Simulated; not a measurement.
Ga2S3

```xyz
5

Ga    0.1786   -1.6598   -0.0540
Ga    0.2697    1.6469    0.0712
S    -0.9758    3.2434    0.0811
S     1.6801   -0.0487    0.0641
S    -1.1525   -3.1818   -0.1623
```

Geometry: B3LYP-D4/def2-SVP; not at a stationary point (largest force 0.5 eV/Å).

Theory: RKS PBE0-D4/def2-TZVP.

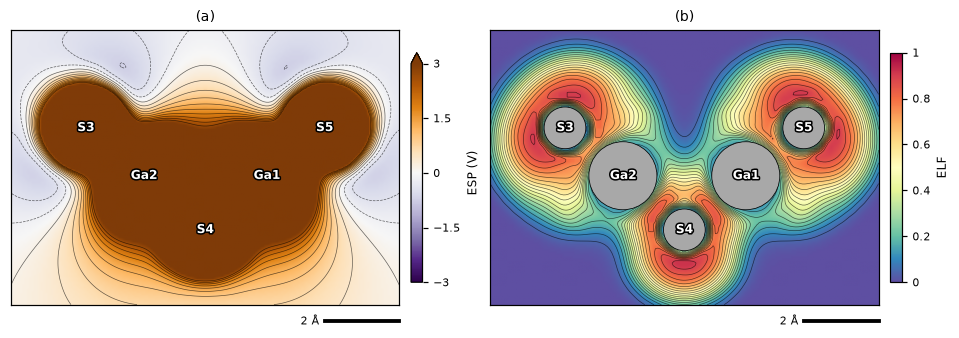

Figure 1. (a) electrostatic potential; (b) electron localisation function on the molecular plane. Grey discs cover the atomic cores in the ELF map.

Q: Interpret the plot.

A: The plane passes through Ga and S nuclei. Ga–S (2.02 Å): the ELF peaks at about 0.70 in the valence shell of S, 0.9 Å from its nucleus, and is about 0.55 at the midpoint. Ga–S (2.21 Å): the ELF peaks at about 0.85 in the valence shell of S, 0.9 Å from its nucleus, and is about 0.70 at the midpoint. The ELF also peaks beside S4, S3 and S5, away from the bonds: lone-pair regions. In this plane, outside the dense part of the molecule, the potential is most negative (−0.7 V) near S3 and S5.

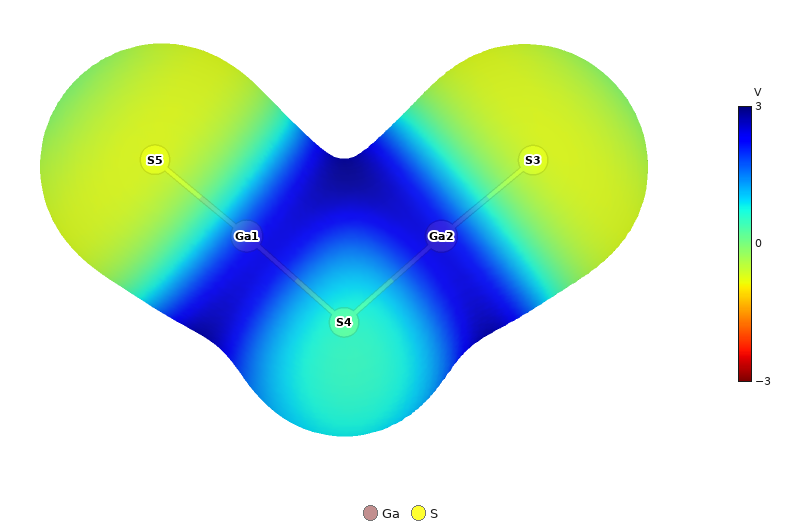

Figure 2. The molecular electrostatic potential painted on the density surface at 0.002 e/bohr³, seen across its widest extent; the colour scale runs from red (negative) to blue (positive).

Q: Describe the electrostatic potential map.

A: The most negative region (about −0.7 V) lies over S3 and S5, the most positive (about +2.8 V) over Ga1 and Ga2.

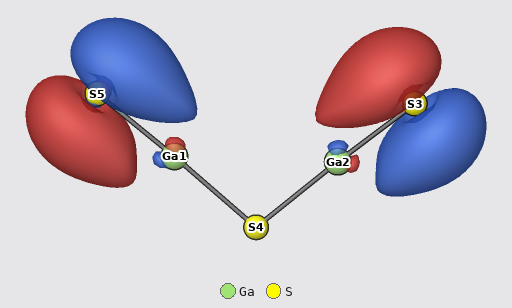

Figure 3. The HOMO−1 at ±0.1 Å⁻³ᐟ² (blue and red are the two phases), seen at a tilt.

Q: Where does this orbital lie, and at what energy?

A: Its weight (Hirshfeld) is mainly on S3 (about 40 %), S5 (about 40 %), Ga2 (about 10 %) and Ga1 (about 10 %); it is symmetric in the molecular plane (an in-plane orbital: σ, lone-pair or in-plane π type); largely a combination of lone pairs on S3 and S5. Its energy is −7.55 eV.

Timing: the PBE0-D4/def2-TZVP single point behind this (5 atoms in its input) took 6.5 s on 4 threads of Intel Xeon Platinum 8375C. The command was `dft run in.yaml --threads 4 --pin off --events-out ev --progress --plain --max-ram 8704MiB`. The host was shared, and the program was a development build.
